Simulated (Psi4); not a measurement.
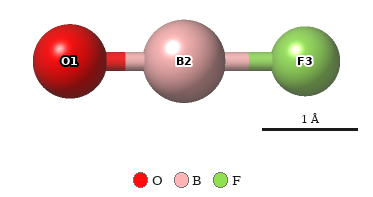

Fig. 1: The structure (ball-and-stick view, seen on its broad side; atoms are numbered from 1 in the order of the input). Bond lengths as drawn: B–F 1.28 Å and B–O 1.21 Å.

**BOF: property calculation**

BOF, SMILES O=BF, computed with M06-2X/cc-pVTZ, RKS (Psi4 1.11).

The geometry comes from this level: PBE0-D4/def2-TZVP.

## Input (calc.py)
```python
import psi4

psi4.set_memory('1600 MB')
psi4.set_num_threads(1)
psi4.set_output_file('run.log', False)

geom = psi4.geometry("""
O      0.983100    -0.565100     0.479900
B      0.020300    -0.011600     0.009900
F     -1.003400     0.576800    -0.489800
units angstrom
symmetry c1
""")

psi4.set_options({
    'puream': True,
    'scf_type': 'pk',
    'dft_radial_points': 99,
    'dft_spherical_points': 590,
})

e, wfn = psi4.energy("m06-2x/cc-pVTZ", molecule=geom, return_wfn=True)
psi4.oeprop(wfn, "DIPOLE", "QUADRUPOLE", "MULLIKEN_CHARGES", "LOWDIN_CHARGES")
print(f'total energy {e:.8f} hartree = {e * 27.211386:.5f} eV')
```

Run as:
```bash
python calc.py
```

## Log
```
:19:10:57,13 INFO     [psi4.driver.driver:534] Return energy(): -200.01997093906616

    h
    h
    h

    -----------------------------------------------------------------------

    Memory:     1.5 GiB
    Threads:    1
                ecpint, einsums, f̶o̶r̶t̶e̶, gauxc, gcp, g̶d̶m̶a̶, geometric, g̶p̶u̶_̶d̶f̶c̶c̶,
                i̶n̶t̶e̶g̶r̶a̶t̶o̶r̶x̶x̶, i̶p̶i̶, libefp, m̶d̶i̶, m̶p̶2̶d̶, m̶r̶c̶c̶, ooo,
                o̶p̶e̶n̶f̶e̶r̶m̶i̶o̶n̶p̶s̶i̶4̶, pcmsolver, p̶s̶i̶4̶f̶o̶c̶k̶c̶i̶, p̶s̶i̶x̶a̶s̶,
                p̶y̶e̶i̶n̶s̶u̶m̶s̶, r̶e̶s̶p̶, s̶i̶m̶i̶n̶t̶, s̶n̶s̶m̶p̶2̶,
                v̶2̶r̶d̶m̶_̶c̶a̶s̶s̶c̶f̶

   => Loading Basis Set <=

    Name: CC-PVTZ
    Role: ORBITAL
    Keyword: BASIS

         ---------------------------------------------------------
                                   SCF
                              RKS Reference
                        1 Threads,   1525 MiB Core
         ---------------------------------------------------------

  ==> Geometry <==

    Molecular point group: c1
    Full point group: C1

    Geometry (in Angstrom), charge = 0, multiplicity = 1:

       Center              X                  Y                   Z               Mass
    ------------   -----------------  -----------------  -----------------  -----------------
         O            0.000039578204    -0.000002129616     1.316131406534    15.994914619570
         B            0.000039578204    -0.000002129616     0.110210144594    11.009305360000
         F           -0.000056256230     0.000003027024    -1.171927262547    18.998403162730

  Running in c1 symmetry.

  Rotational constants: A = 933332776.82086  B =      0.31257  C =      0.31257 [cm^-1]
  Rotational constants: A = 27980612729509.00000  B =   9370.53045  C =   9370.53045 [MHz]
  Nuclear repulsion =   51.438950129702292

  Charge       = 0
  Multiplicity = 1
  Electrons    = 22
  Nalpha       = 11
  Nbeta        = 11

  ==> Algorithm <==

  SCF Algorithm Type is PK.
  DIIS enabled.
  MOM disabled.
  Fractional occupation disabled.
  Guess Type is SAD.
  Energy threshold   = 1.00e-06
  Density threshold  = 1.00e-06
  Integral threshold = 1.00e-12

  ==> Primary Basis <==

  Basis Set: CC-PVTZ
    Blend: CC-PVTZ
    Number of shells: 30
    Number of basis functions: 90
    Number of Cartesian functions: 105
    Spherical Harmonics?: true
    Max angular momentum: 3

  ==> DFT Potential <==

   => LibXC <=

    Version 7.1.2

   => Composite Functional: M06-2X <=

    Deriv               =              1
    GGA                 =           TRUE
    Meta                =           TRUE

    Exchange Hybrid     =           TRUE
    MP2 Hybrid          =          FALSE

   => Exchange Functionals <=

    1.0000   XC_HYB_MGGA_X_M06_2X

   => Exact (HF) Exchange <=

    0.5400               HF

   => Correlation Functionals <=

    1.0000   XC_MGGA_C_M06_2X

   => LibXC Density Thresholds  <==

    XC_MGGA_C_M06_2X:  1.00E-12
    XC_HYB_MGGA_X_M06_2X:  1.00E-15

   => Molecular Quadrature <=

    Radial Scheme          =       TREUTLER
    Pruning Scheme         =           NONE
    Nuclear Scheme         =       TREUTLER

    Blocking Scheme        =         OCTREE
    BS radius alpha        =              1
    Pruning alpha          =              1
    Radial Points          =             99
    Spherical Points       =            590
    Total Points           =         169589
    Total Blocks           =           1303
    Max Points             =            256
    Max Functions          =             90
    Weights Tolerance      =       1.00E-15

  ==> Integral Setup <==

  Using in-core PK algorithm.
   Calculation information:
      Number of atoms:                   3
      Number of AO shells:              30
      Number of primitives:             78
      Number of atomic orbitals:       105
      Number of basis functions:        90

      Integral cutoff                 1.00e-12
      Number of threads:                 1

  Performing in-core PK
  Using 16773120 doubles for integral storage.
  We computed 107296 shell quartets total.
  Whereas there are 108345 unique shell quartets.

  ==> DiskJK: Disk-Based J/K Matrices <==

    J tasked:                  Yes
    K tasked:                  Yes
    wK tasked:                  No
    Memory [MiB]:              500
    Schwarz Cutoff:          1E-12

  Cached 50.0% of DFT collocation blocks in 0.465 [GiB].

  Minimum eigenvalue in the overlap matrix is 1.1065179899E-03.
  Reciprocal condition number of the overlap matrix is 2.6200335456E-04.
    Using symmetric orthogonalization.

  ==> Pre-Iterations <==

  SCF Guess: Superposition of Atomic Densities via on-the-fly atomic UHF (no occupation information).

   -------------------------
    Irrep   Nso     Nmo
   -------------------------
     A         90      90
   -------------------------
    Total      90      90
   -------------------------

  ==> Iterations <==

                        Total Energy        Delta E     RMS |[F,P]|

   @RKS iter SAD:  -199.21922313980974   -1.99219e+02   0.00000e+00
   @RKS iter   1:  -199.85388458830366   -6.34661e-01   7.67078e-03 DIIS/ADIIS
   @RKS iter   2:  -199.57478688509588    2.79098e-01   1.22153e-02 DIIS/ADIIS
   @RKS iter   3:  -200.01672844011617   -4.41942e-01   1.13779e-03 DIIS/ADIIS
   @RKS iter   4:  -200.01955540055420   -2.82696e-03   4.54076e-04 DIIS/ADIIS
   @RKS iter   5:  -200.01995384613323   -3.98446e-04   7.18917e-05 DIIS
   @RKS iter   6:  -200.01996996313801   -1.61170e-05   1.77651e-05 DIIS
   @RKS iter   7:  -200.01997091834224   -9.55204e-07   1.59275e-06 DIIS
   @RKS iter   8:  -200.01997093906616   -2.07239e-08   3.59053e-07 DIIS
  Energy and wave function converged.

  ==> Post-Iterations <==

   Electrons on quadrature grid:
      Ntotal   =   21.9999999247 ; deviation = -7.530e-08

    Orbital Energies [Eh]
    ---------------------

    Doubly Occupied:

       1A    -25.329630     2A    -19.631701     3A     -7.151834
       4A     -1.443060     5A     -1.121608     6A     -0.713801
       7A     -0.633235     8A     -0.633235     9A     -0.517522
      10A     -0.437041    11A     -0.437041

    Virtual:

      12A      0.024942    13A      0.080201    14A      0.080201
      15A      0.173178    16A      0.208428    17A      0.208428
      18A      0.311932    19A      0.404207    20A      0.404207
      21A      0.634716    22A      0.652986    23A      0.684251
      24A      0.684251    25A      0.744332    26A      0.744332
      27A      0.891826    28A      0.891826    29A      0.914897
      30A      1.069285    31A      1.199956    32A      1.232656
      33A      1.237834    34A      1.237834    35A      1.386673
      36A      1.386673    37A      1.674081    38A      1.674081
      39A      1.704631    40A      1.704631    41A      1.718919
      42A      1.718920    43A      1.808725    44A      1.908931
      45A      1.908933    46A      1.954559    47A      1.954559
      48A      2.362553    49A      2.407836    50A      2.407841
      51A      2.666819    52A      2.668279    53A      2.668280
      54A      3.016048    55A      3.052270    56A      3.052270
      57A      3.518852    58A      4.125717    59A      4.125717
      60A      4.363475    61A      5.074327    62A      5.074327
      63A      5.180065    64A      5.180065    65A      5.220494
      66A      5.396827    67A      5.396829    68A      5.804217
      69A      5.804217    70A      5.901921    71A      6.351189
      72A      6.351215    73A      6.831061    74A      6.831061
      75A      6.841753    76A      6.841753    77A      6.883130
      78A      6.964367    79A      6.964372    80A      6.980286
      81A      7.101011    82A      7.101011    83A      7.639394
      84A      8.318691    85A      8.318751    86A      8.881364
      87A      8.881364    88A      8.909657    89A     10.928403
      90A     12.018295

    Final Occupation by Irrep:
              A
    DOCC [    11 ]
    NA   [    11 ]
    NB   [    11 ]

  @RKS Final Energy:  -200.01997093906616

   => Energetics <=

    Nuclear Repulsion Energy =             51.4389501297022917
    One-Electron Energy =                -377.6233474114266073
    Two-Electron Energy =                 137.2609920362498883
    DFT Exchange-Correlation Energy =     -11.0965656935917245
    Empirical Dispersion Energy =           0.0000000000000000
    VV10 Nonlocal Energy =                  0.0000000000000000
    Total Energy =                       -200.0199709390661553

Computation Completed

Properties will be evaluated at   0.000000,   0.000000,   0.000000 [a0]

Properties computed using the SCF density matrix

 Multipole Moments:

 ------------------------------------------------------------------------------------
     Multipole            Electronic (a.u.)      Nuclear  (a.u.)        Total (a.u.)
 ------------------------------------------------------------------------------------

 L = 1.  Multiply by 2.5417464519 to convert [e a0] to [Debye]
 Dipole X            :          0.0000245            0.0000155            0.0000400
 Dipole Y            :         -0.0000013           -0.0000008           -0.0000022
 Dipole Z            :         -1.8535896            1.0067641           -0.8468255
 Magnitude           :                                                    0.8468255

 ------------------------------------------------------------------------------------

	total time  =         30 seconds =       0.50 minutes

Properties will be evaluated at   0.000000,   0.000000,   0.000000 [a0]
OEProp: No title given, name of density matrix used for the following properties is 'SCF density'

 Multipole Moments:

 ------------------------------------------------------------------------------------
     Multipole            Electronic (a.u.)      Nuclear  (a.u.)        Total (a.u.)
 ------------------------------------------------------------------------------------

 L = 1.  Multiply by 2.5417464519 to convert [e a0] to [Debye]
 Dipole X            :          0.0000245            0.0000155            0.0000400
 Dipole Y            :         -0.0000013           -0.0000008           -0.0000022
 Dipole Z            :         -1.8535896            1.0067641           -0.8468255
 Magnitude           :                                                    0.8468255

 L = 2.  Multiply by 1.3450342976 to convert [e a0^2] to [Debye ang]
 Quadrupole XX       :        -10.5781852            0.0000002          -10.5781850
 Quadrupole XY       :          0.0000000           -0.0000000            0.0000000
 Quadrupole XZ       :         -0.0038635            0.0036849           -0.0001786
 Quadrupole YY       :        -10.5781850            0.0000000          -10.5781850
 Quadrupole YZ       :          0.0002079           -0.0001983            0.0000096
 Quadrupole ZZ       :       -108.7780060           93.8442555          -14.9337506
 Traceless XX        :         32.7332736          -31.2814184            1.4518552
 Traceless YY        :         32.7332737          -31.2814185            1.4518552
 Traceless ZZ        :        -65.4665473           62.5628369           -2.9037104

 ------------------------------------------------------------------------------------
  Mulliken Charges: (a.u.)
   Center  Symbol    Alpha    Beta     Spin     Total
       1     O     4.13503  4.13503  0.00000 -0.27006
       2     B     2.28446  2.28446  0.00000  0.43108
       3     F     4.58051  4.58051  0.00000 -0.16102

   Total alpha = 11.00000, Total beta = 11.00000, Total charge =  0.00000

  Lowdin Charges: (a.u.)
   Center  Symbol    Alpha    Beta     Spin     Total
       1     O     3.83558  3.83558  0.00000  0.32884
       2     B     2.91313  2.91313  0.00000 -0.82627
       3     F     4.25129  4.25129  0.00000  0.49743

  Total alpha = 11.00000, Total beta = 11.00000, Total charge =  0.00000
```

## Standard output
```
total energy -200.01997094 hartree = -5442.82064 eV
```

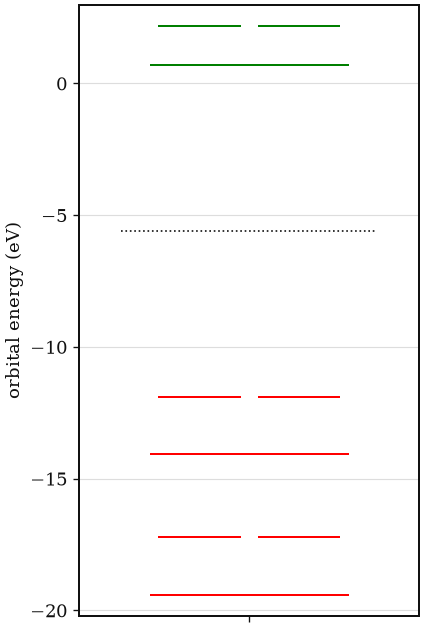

Fig. 2: Orbital energies near the frontier; the dotted line parts filled from empty levels, and levels within 0.02 eV of each other stand side by side. Highest filled −11.89 eV, lowest empty 0.68 eV, 12.57 eV apart.

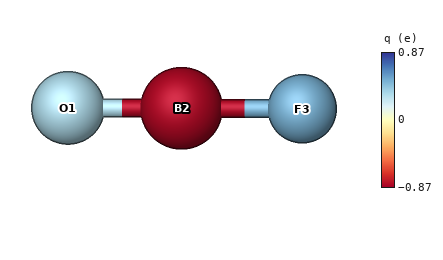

Fig. 3: Löwdin charges, as the colour of each atom (ball-and-stick view, seen on its broad side; atoms are numbered from 1 in the order of the input). By element: O +0.33, B −0.83 and F +0.50 e.

## Results in brief

```tsv
quantity	value
outcome	converged
total energy	−200.019971 hartree
basis functions	90
HOMO	−11.89 eV
LUMO	0.68 eV
dipole moment	2.15 D
hardware	1 thread of AMD EPYC (Zen 3), 16 GiB of memory available, shared host
wall time	32 s
peak memory	0.82 GiB
```
